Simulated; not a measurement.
Redistribution: BH2I + BH(CH3)(OH) → BH2(OH) + BH(CH3)I

Species: BH2I `BI`, singlet; BH(CH3)(OH), singlet; BH2(OH), singlet; BH(CH3)I, singlet. The partners trade I for OH; both sit on B, so the bond types are kept.

Shapes, held fixed at every level: PBE0-D4/def2-TZVP. Flexible molecules stand in one conformer, not always the lowest. Programs: an electronic-structure code. The zero-point and thermal change to 298 K, harmonic and unscaled (PBE0-D4/def2-TZVP), is +0.7 kJ/mol.

| level | kind | ΔH(298 K) (kJ/mol) | less CCSD(T)/def2-TZVPP | core time (sum over the molecules) |
| --- | --- | --- | --- | --- |
| SPW92/def2-TZVPP | LDA | -2.6 | -1.4 | 6 s |
| BHLYP-D4/def2-TZVPP | global hybrid | -2.7 | -1.5 | 11 s |
| PBE0-D4/def2-TZVPP | global hybrid | -2.8 | -1.6 | 9.3 s |
| B2PLYP/def2-TZVPP | double hybrid | -1.6 | -0.4 | 17 s |
| CCSD(T)/def2-SVP | coupled cluster or CI | -1.1 | +0.1 | 10 s |
| CCSD/def2-TZVPP | coupled cluster or CI | -0.6 | +0.6 | – |
| CCSD(T)/def2-TZVPP | coupled cluster or CI | -1.2 | 0.0 | 1.8 min |

The highest level, CCSD(T)/def2-TZVPP, gives ΔH(298 K) = -1.2 kJ/mol; the levels span -2.8 to -0.6. That is about zero within the method's error. The column of differences is taken from that level and isn't an error. No measured value is set beside it here. For atoms past krypton def2 sets carry core potentials with scalar relativity. Outer-core shells of I are correlated, in sets that cover them unevenly. Core time is wall time times threads, on shared x86 and Arm servers, and rough.

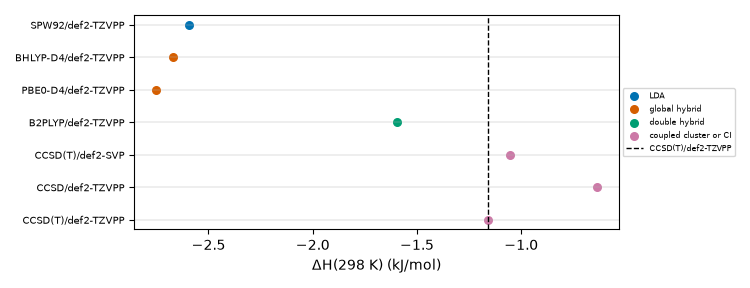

The values of the table, level by level.

Timing: 28 timed runs behind this (inputs of 4 to 8 atoms) took 0.3 to 51 s of wall time each (median 1.5 s), on 2 to 4 threads of Arm Neoverse V1 (where recorded). For example: PBE0-D4/def2-TZVPP single point (4 runs), 0.55 to 1.7 s each; BHLYP-D4/def2-TZVPP single point (4 runs), 0.65 to 2 s each; CCSD(T)/def2-TZVPP single point (4 runs), 2.2 to 30 s each; PBE0-D4/def2-TZVP vibrational analysis (4 runs), 7.5 to 51 s each. This isn't a like-for-like benchmark. Some hosts were shared with other jobs. The program was a development build.
